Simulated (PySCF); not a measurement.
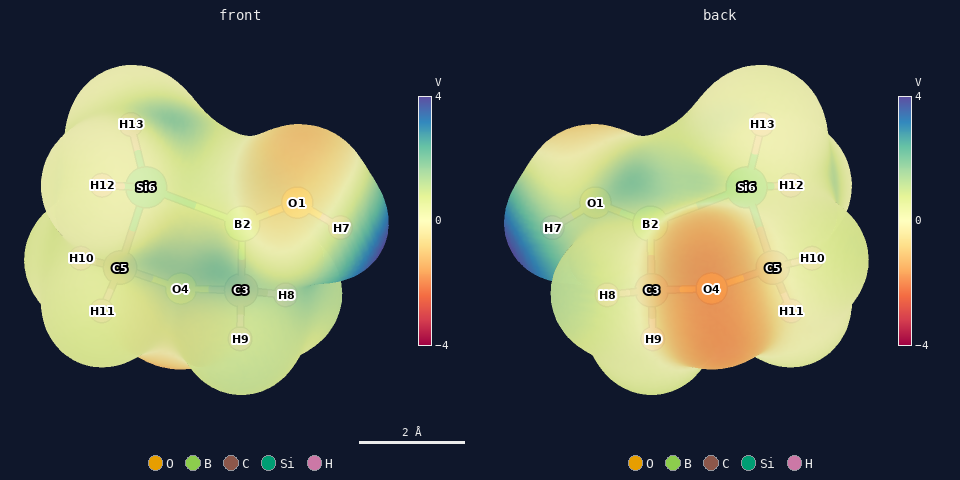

The picture shows: C2H7BO2Si (SMILES OB1COC[SiH2]1). The molecular electrostatic potential painted on the density surface at 0.004 e/bohr³, seen from the front and from behind; red is negative and blue positive.

Geometry: GFN2-xTB.

The calculation used PySCF 2.14.0, CAM-B3LYP/def2-SVPD, SCF density, gas phase.

Input

```
{"job": {"kind": "uv", "xc": "CAM-B3LYP", "basis": "def2-SVPD", "nstates": 8, "ntriplets": 3}, "charge": 0, "multiplicity": 1}
O      2.396103     0.644071    -0.144847
B      1.114352     0.295564    -0.136079
C      0.566340    -1.205093     0.044894
O     -0.808969    -1.280715    -0.315682
C     -1.556196    -0.168912     0.165457
Si    -0.513292     1.402478    -0.242170
H      3.065346    -0.040048    -0.062166
H      1.068026    -1.965349    -0.563044
H      0.678796    -1.519450     1.101505
H     -2.524322    -0.231448    -0.328111
H     -1.724968    -0.280647     1.247188
H     -0.811518     2.433763     0.761518
H     -0.954087     1.916273    -1.546192
```

Run with:

```sh
OMP_NUM_THREADS=1 python probes_run.py task.json out
```

> Describe the electrostatic potential map.

The most negative region (about −1.9 V) lies over O4, the most positive (about +3.8 V) over H7. O4 is a likely acceptor of a hydrogen bond.

> How polar is the molecule by this calculation?

Its dipole moment is 2.25 D.

Run time: the TDDFT CAM-B3LYP/def2-SVPD run behind this (13 atoms in its input) took 29 s of wall time on one thread of Arm Neoverse V2, with a peak memory of 0.8 GiB. The host was shared with other jobs, which can slow a run.
